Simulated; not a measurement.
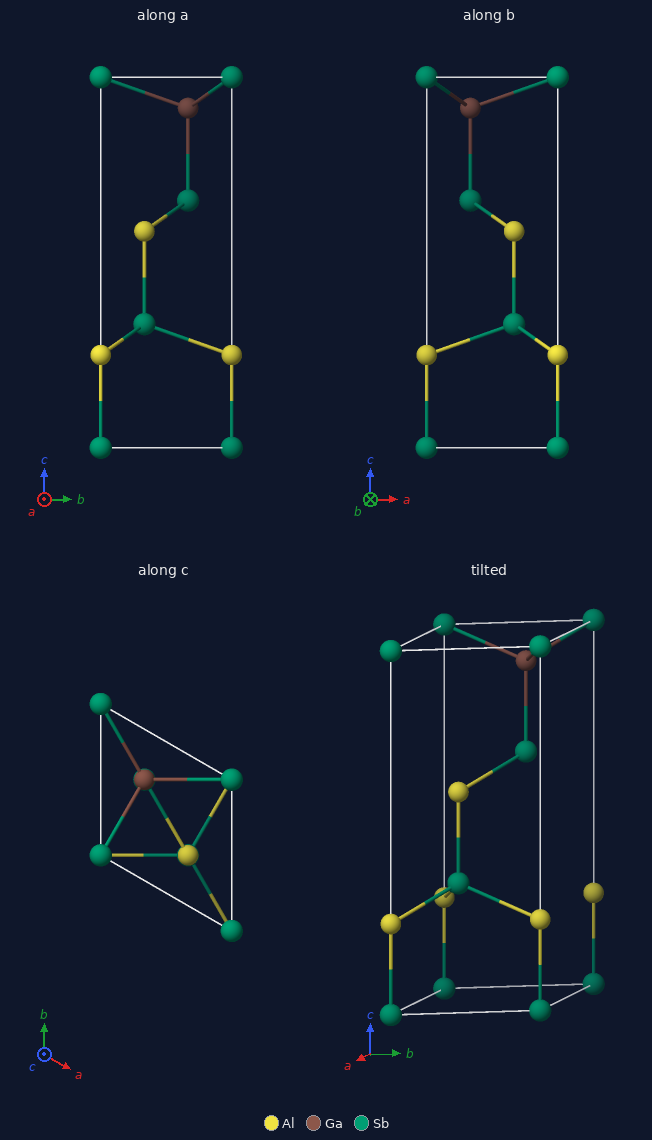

Crystal structure, ball-and-stick style, seen along the a axis, along the b axis, along the c axis and slightly off an axis. The edges of the conventional unit cell are marked.

Lattice parameters: a = 4.400 Å, b = 4.400 Å, c = 10.775 Å, α = 90.00°, β = 90.00°, γ = 120.00°. Put a along x and b in the xy plane.

Express the structure as a POSCAR file.

```
Al Ga Sb
1.0
     4.400    0.000    0.000
    -2.200    3.810    0.000
     0.000    0.000   10.775
Al Ga Sb
2 1 3
Direct
  0.0000 0.0000 0.2499
  0.6667 0.3333 0.5839
  0.3333 0.6667 0.9165
  0.0000 0.0000 0.9998
  0.6667 0.3333 0.3333
  0.3333 0.6667 0.6667
```

Starting structure: a structure type filled with these elements by a generator (whether the compound takes this form wasn't checked). Earlier steps of the study may have refined or changed the cell and positions. It was run through an electronic-structure code as a DFT input.

The run behind this (6 atoms in its input, 3 SCF iterations) took 33 s (wall time) on one thread of Intel Xeon 6975P-C (Granite Rapids), with a peak memory of 0.64 GiB. The host was shared, and the program was a development build.
